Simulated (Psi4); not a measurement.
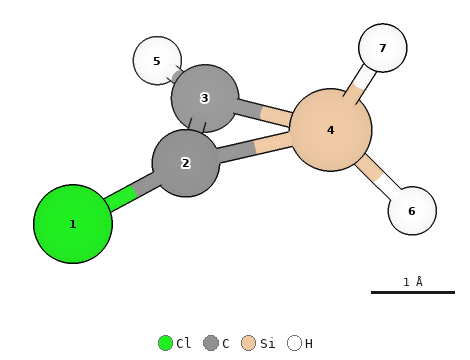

The structure (ball-and-stick view, seen at a tilt; atoms are numbered from 1 in the order of the input).

**Run report: C₂H₃ClSi, property calculation**

C₂H₃ClSi, SMILES ClC1=C[SiH2]1, computed with wB97M-V/6-311++G(2d,2p), RKS (Psi4 1.11).

The geometry comes from this level: PBE0-D4/def2-TZVP.

**Input file (run.py)**
```python
import psi4

psi4.set_memory('1600 MB')
psi4.set_num_threads(1)
psi4.set_output_file('run.log', False)

geom = psi4.geometry("""
0 1
Cl    -1.169200    -2.293300     0.411500
C     -0.358000    -0.819900     0.163200
C      0.836800    -0.330000     0.466700
Si    -0.185900     0.871600    -0.438900
H      1.727500    -0.673800     0.975600
H     -0.837800     2.011300     0.248800
H      0.047800     1.166200    -1.872600
symmetry c1
""")

options = {'basis': '6-311++G(2d,2p)', 'puream': True, 'scf_type': 'df', 'dft_radial_points': 99, 'dft_spherical_points': 590}
psi4.set_options(options)

E, wfn = psi4.energy('wb97m-v', molecule=geom, return_wfn=True)
psi4.oeprop(wfn, 'DIPOLE', 'QUADRUPOLE', 'MULLIKEN_CHARGES', 'LOWDIN_CHARGES')
print('E =', round(E, 9))
```

Run as:
```bash
python run.py
```

**Log**
```
h
    h
    h

    -----------------------------------------------------------------------

    Memory:     1.5 GiB
    Threads:    1
                ecpint, einsums, f̶o̶r̶t̶e̶, gauxc, gcp, g̶d̶m̶a̶, geometric, g̶p̶u̶_̶d̶f̶c̶c̶,
                i̶n̶t̶e̶g̶r̶a̶t̶o̶r̶x̶x̶, i̶p̶i̶, libefp, m̶d̶i̶, m̶p̶2̶d̶, m̶r̶c̶c̶, ooo,
                o̶p̶e̶n̶f̶e̶r̶m̶i̶o̶n̶p̶s̶i̶4̶, pcmsolver, p̶s̶i̶4̶f̶o̶c̶k̶c̶i̶, p̶s̶i̶x̶a̶s̶,
                p̶y̶e̶i̶n̶s̶u̶m̶s̶, r̶e̶s̶p̶, s̶i̶m̶i̶n̶t̶, s̶n̶s̶m̶p̶2̶,
                v̶2̶r̶d̶m̶_̶c̶a̶s̶s̶c̶f̶

   => Loading Basis Set <=

    Name: 6-311++G(2D,2P)
    Role: ORBITAL
    Keyword: BASIS

         ---------------------------------------------------------
                                   SCF
                              RKS Reference
                        1 Threads,   1525 MiB Core
         ---------------------------------------------------------

  ==> Geometry <==

    Molecular point group: c1
    Full point group: C1

    Geometry (in Angstrom), charge = 0, multiplicity = 1:

       Center              X                  Y                   Z               Mass
    ------------   -----------------  -----------------  -----------------  -----------------
         CL          -0.731316441538    -1.547657617312     0.311286458102    34.968852682000
         C            0.079883558462    -0.074257617312     0.062986458102    12.000000000000
         C            1.274683558462     0.415642382688     0.366486458102    12.000000000000
         SI           0.251983558462     1.617242382688    -0.539113541898    27.976926534650
         H            2.165383558462     0.071842382688     0.875386458102     1.007825032230
         H           -0.399916441538     2.756942382688     0.148586458102     1.007825032230
         H            0.485683558462     1.911842382688    -1.972813541898     1.007825032230

  Running in c1 symmetry.

  Rotational constants: A =      0.53782  B =      0.08216  C =      0.07314 [cm^-1]
  Rotational constants: A =  16123.40411  B =   2463.19322  C =   2192.80981 [MHz]
  Nuclear repulsion =  179.922318629891919

  Charge       = 0
  Multiplicity = 1
  Electrons    = 46
  Nalpha       = 23
  Nbeta        = 23

  ==> Algorithm <==

  SCF Algorithm Type is DF.
  DIIS enabled.
  MOM disabled.
  Fractional occupation disabled.
  Guess Type is SAD.
  Energy threshold   = 1.00e-06
  Density threshold  = 1.00e-06
  Integral threshold = 1.00e-12

  ==> Primary Basis <==

  Basis Set: 6-311++G(2D,2P)
    Blend: 6-311++G(2D,2P)
    Number of shells: 70
    Number of basis functions: 154
    Number of Cartesian functions: 162
    Spherical Harmonics?: true
    Max angular momentum: 2

  ==> DFT Potential <==

   => LibXC <=

    Version 7.1.2

   => Composite Functional: WB97M-V <=

    wB97M-V Hyb-GGA Exchange-Correlation Functional

    Deriv               =              1
    GGA                 =           TRUE
    Meta                =           TRUE

    Exchange Hybrid     =           TRUE
    MP2 Hybrid          =          FALSE

   => Exchange-Correlation Functionals <=

    1.0000   wB97M-V exchange-correlation functional

   => Exact (HF) Exchange <=

    0.8500            HF,LR [omega = 0.3000]
    0.1500               HF

   => LibXC Density Thresholds  <==

    XC_HYB_MGGA_XC_WB97M_V:  1.00E-13

   => VV10 Non-Local Parameters <=

    VV10 B              =     6.0000E+00
    VV10 C              =     1.0000E-02

   => Molecular Quadrature <=

    Radial Scheme          =       TREUTLER
    Pruning Scheme         =           NONE
    Nuclear Scheme         =       TREUTLER

    Blocking Scheme        =         OCTREE
    BS radius alpha        =              1
    Pruning alpha          =              1
    Radial Points          =             99
    Spherical Points       =            590
    Total Points           =         392863
    Total Blocks           =           2857
    Max Points             =            256
    Max Functions          =            143
    Weights Tolerance      =       1.00E-15

   => Loading Basis Set <=

    Name: (6-311++G(2D,2P) AUX)
    Role: JKFIT
    Keyword: DF_BASIS_SCF

  ==> Integral Setup <==

  DFHelper Memory: AOs need 0.333 GiB; user supplied 0.333 GiB.
  SCF_SUBTYPE=INCORE selected. In-core MEM_DF algorithm will be used.
  Using in-core AOs.

  ==> MemDFJK: Density-Fitted J/K Matrices <==

    J tasked:                   Yes
    K tasked:                   Yes
    wK tasked:                  Yes
    Omega:                3.000E-01
    Memory [MiB]:               340
    Algorithm:                 Core
    Schwarz Cutoff:           1E-12
    Mask sparsity (%):       3.9383
    Fitting Condition:        1E-10

   => Auxiliary Basis Set <=

  Basis Set: (6-311++G(2D,2P) AUX)
    Blend: AUG-CC-PVTZ-JKFIT
    Number of shells: 186
    Number of basis functions: 638
    Number of Cartesian functions: 787
    Spherical Harmonics?: true
    Max angular momentum: 4

  Cached 20.0% of DFT collocation blocks in 0.645 [GiB].

  Minimum eigenvalue in the overlap matrix is 3.1780259753E-05.
  Reciprocal condition number of the overlap matrix is 3.3004810224E-06.
    Using symmetric orthogonalization.

  ==> Pre-Iterations <==

  SCF Guess: Superposition of Atomic Densities via on-the-fly atomic UHF (no occupation information).

   -------------------------
    Irrep   Nso     Nmo
   -------------------------
     A        154     154
   -------------------------
    Total     154     154
   -------------------------

  ==> Iterations <==

                           Total Energy        Delta E     RMS |[F,P]|

   @DF-RKS iter SAD:  -827.27268431861035   -8.27273e+02   0.00000e+00
   @DF-RKS iter   1:  -827.39861581557170   -1.25931e-01   4.21431e-03 DIIS/ADIIS
   @DF-RKS iter   2:  -827.43324084470919   -3.46250e-02   3.56938e-03 DIIS/ADIIS
   @DF-RKS iter   3:  -827.59440491399062   -1.61164e-01   4.38181e-04 DIIS/ADIIS
   @DF-RKS iter   4:  -827.59672623039137   -2.32132e-03   1.15115e-04 DIIS/ADIIS
   @DF-RKS iter   5:  -827.59695812172117   -2.31891e-04   3.50908e-05 DIIS
   @DF-RKS iter   6:  -827.59698266998703   -2.45483e-05   2.08755e-05 DIIS
   @DF-RKS iter   7:  -827.59699125491761   -8.58493e-06   3.50975e-06 DIIS
   @DF-RKS iter   8:  -827.59699193542269   -6.80505e-07   1.27461e-06 DIIS
   @DF-RKS iter   9:  -827.59699198759961   -5.21769e-08   4.10743e-07 DIIS
  Energy and wave function converged.

  ==> Post-Iterations <==

   Electrons on quadrature grid:
      Ntotal   =   46.0000000708 ; deviation = 7.083e-08

    Orbital Energies [Eh]
    ---------------------

    Doubly Occupied:

       1A   -101.898033     2A    -66.419846     3A    -10.407799
       4A    -10.360175     5A     -9.661910     6A     -7.368297
       7A     -7.359461     8A     -7.358617     9A     -5.458222
      10A     -3.773376    11A     -3.772408    12A     -3.771080
      13A     -1.008605    14A     -0.914827    15A     -0.666289
      16A     -0.635189    17A     -0.577622    18A     -0.502163
      19A     -0.491460    20A     -0.452328    21A     -0.404247
      22A     -0.367561    23A     -0.367374

    Virtual:

      24A      0.019348    25A      0.030419    26A      0.039763
      27A      0.045416    28A      0.053425    29A      0.061434
      30A      0.063616    31A      0.077752    32A      0.086597
      33A      0.104224    34A      0.110101    35A      0.124633
      36A      0.133912    37A      0.143624    38A      0.156241
      39A      0.157137    40A      0.163024    41A      0.169791
      42A      0.170986    43A      0.179701    44A      0.191113
      45A      0.208871    46A      0.216744    47A      0.226308
      48A      0.273207    49A      0.308704    50A      0.316240
      51A      0.347271    52A      0.370576    53A      0.382356
      54A      0.416629    55A      0.442126    56A      0.445052
      57A      0.505039    58A      0.507477    59A      0.515290
      60A      0.519164    61A      0.541452    62A      0.556900
      63A      0.566395    64A      0.598825    65A      0.604732
      66A      0.612659    67A      0.639093    68A      0.660326
      69A      0.724159    70A      0.724411    71A      0.733044
      72A      0.740896    73A      0.759498    74A      0.764835
      75A      0.789167    76A      0.811367    77A      0.819419
      78A      0.845611    79A      0.897643    80A      0.905160
      81A      0.946543    82A      0.948745    83A      1.014621
      84A      1.028375    85A      1.092991    86A      1.112191
      87A      1.197389    88A      1.201222    89A      1.282197
      90A      1.288951    91A      1.298751    92A      1.339795
      93A      1.371182    94A      1.402913    95A      1.419761
      96A      1.432536    97A      1.507838    98A      1.525441
      99A      1.548624   100A      1.606046   101A      1.756947
     102A      1.819157   103A      1.874059   104A      1.929906
     105A      2.042102   106A      2.203092   107A      2.393120
     108A      2.431799   109A      2.472733   110A      2.489222
     111A      2.593260   112A      2.612376   113A      2.687965
     114A      2.732930   115A      2.802121   116A      2.836560
     117A      2.858884   118A      2.941333   119A      2.963151
     120A      3.087987   121A      3.219189   122A      3.220591
     123A      3.255433   124A      3.419861   125A      3.461530
     126A      3.533933   127A      3.537154   128A      3.570851
     129A      3.698413   130A      3.717053   131A      3.829232
     132A      3.831708   133A      3.862710   134A      3.880185
     135A      3.929924   136A      3.972306   137A      4.017115
     138A      4.087491   139A      4.103767   140A      4.162270
     141A      4.654399   142A      4.896279   143A      5.979673
     144A     10.028968   145A     11.609004   146A     11.625717
     147A     11.831950   148A     23.950934   149A     24.412804
     150A     26.116294   151A     26.202293   152A     27.540215
     153A    142.337553   154A    217.121756

    Final Occupation by Irrep:
              A
    DOCC [    23 ]
    NA   [    23 ]
    NB   [    23 ]

  @DF-RKS Final Energy:  -827.59699198759961

   => Energetics <=

    Nuclear Repulsion Energy =            179.9223186298919188
    One-Electron Energy =               -1498.1941568905081112
    Two-Electron Energy =                 536.6447123134332742
    DFT Exchange-Correlation Energy =     -46.1564296118228796
    Empirical Dispersion Energy =           0.0000000000000000
    VV10 Nonlocal Energy =                  0.1865635714062922
    Total Energy =                       -827.5969919875996084

Computation Completed

Properties will be evaluated at   0.000000,   0.000000,   0.000000 [a0]

Properties computed using the SCF density matrix

 Multipole Moments:

 ------------------------------------------------------------------------------------
     Multipole            Electronic (a.u.)      Nuclear  (a.u.)        Total (a.u.)
 ------------------------------------------------------------------------------------

 L = 1.  Multiply by 2.5417464519 to convert [e a0] to [Debye]
 Dipole X            :         -2.4879932            2.7853499            0.2973567
 Dipole Y            :         -5.4432550            5.8962282            0.4529732
 Dipole Z            :          1.1299177           -1.1862244           -0.0563068
 Magnitude           :                                                    0.5447717

 ------------------------------------------------------------------------------------

	total time  =        184 seconds =       3.07 minutes

Properties will be evaluated at   0.000000,   0.000000,   0.000000 [a0]
OEProp: No title given, name of density matrix used for the following properties is 'SCF density'

 Multipole Moments:

 ------------------------------------------------------------------------------------
     Multipole            Electronic (a.u.)      Nuclear  (a.u.)        Total (a.u.)
 ------------------------------------------------------------------------------------

 L = 1.  Multiply by 2.5417464519 to convert [e a0] to [Debye]
 Dipole X            :         -2.4879932            2.7853499            0.2973567
 Dipole Y            :         -5.4432550            5.8962282            0.4529732
 Dipole Z            :          1.1299177           -1.1862244           -0.0563068
 Magnitude           :                                                    0.5447717

 L = 2.  Multiply by 1.3450342976 to convert [e a0^2] to [Debye ang]
 Quadrupole XX       :       -116.2385606           88.7511332          -27.4874273
 Quadrupole XY       :       -100.2464417          100.2440005           -0.0024411
 Quadrupole XZ       :          8.1944965           -7.3593312            0.8351653
 Quadrupole YY       :       -348.1507140          320.2046748          -27.9460392
 Quadrupole YZ       :         80.8402067          -81.4544113           -0.6142046
 Quadrupole ZZ       :        -68.9819053           40.0900077          -28.8918977
 Traceless XX        :         61.5518327          -60.9308053            0.6210274
 Traceless YY        :       -170.3603207          170.5227362            0.1624156
 Traceless ZZ        :        108.8084880         -109.5919309           -0.7834429

 ------------------------------------------------------------------------------------
  Mulliken Charges: (a.u.)
   Center  Symbol    Alpha    Beta     Spin     Total
       1    CL     8.51176  8.51176  0.00000 -0.02351
       2     C     3.06538  3.06538  0.00000 -0.13076
       3     C     3.16571  3.16571  0.00000 -0.33141
       4    SI     6.72031  6.72031  0.00000  0.55937
       5     H     0.42946  0.42946  0.00000  0.14109
       6     H     0.55370  0.55370  0.00000 -0.10739
       7     H     0.55369  0.55369  0.00000 -0.10739

   Total alpha = 23.00000, Total beta = 23.00000, Total charge =  0.00000

  Lowdin Charges: (a.u.)
   Center  Symbol    Alpha    Beta     Spin     Total
       1    CL     8.32447  8.32447  0.00000  0.35107
       2     C     3.28334  3.28334  0.00000 -0.56668
       3     C     3.07889  3.07889  0.00000 -0.15777
       4    SI     6.68900  6.68900  0.00000  0.62199
       5     H     0.51745  0.51745  0.00000 -0.03490
       6     H     0.55343  0.55343  0.00000 -0.10686
       7     H     0.55343  0.55343  0.00000 -0.10685

  Total alpha = 23.00000, Total beta = 23.00000, Total charge =  0.00000
```

**Standard output**
```
E = -827.596991988
```

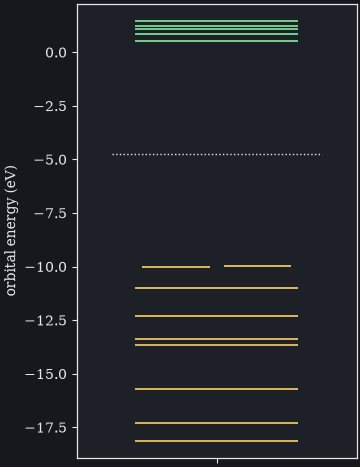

Orbital energies near the frontier; the dotted line parts filled from empty levels, and levels within 0.02 eV of each other stand side by side. Highest filled −10.00 eV, lowest empty 0.53 eV, 10.53 eV apart.

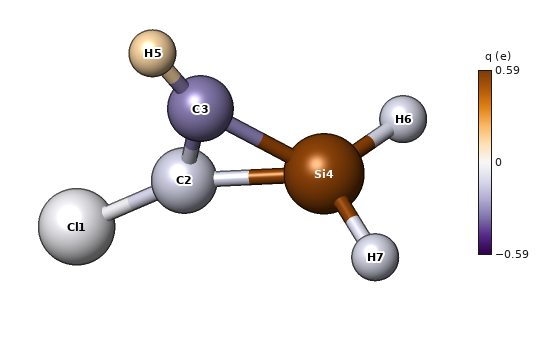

Mulliken charges, as the colour of each atom (ball-and-stick view, seen at a tilt; atoms are numbered from 1 in the order of the input). By element: Cl −0.02, C −0.33 to −0.13, Si +0.56 and H −0.11 to +0.14 e.

**Key numbers**

```csv
quantity,value
outcome,converged
total energy,−827.596992 hartree
basis functions,154
HOMO,−10.00 eV
LUMO,0.53 eV
dipole moment,1.38 D
hardware,"1 thread of Intel Xeon @ 2.50GHz (Skylake/Cascade Lake), 160 GiB of memory available, shared host"
wall time,3.1 min
peak memory,1.3 GiB
```
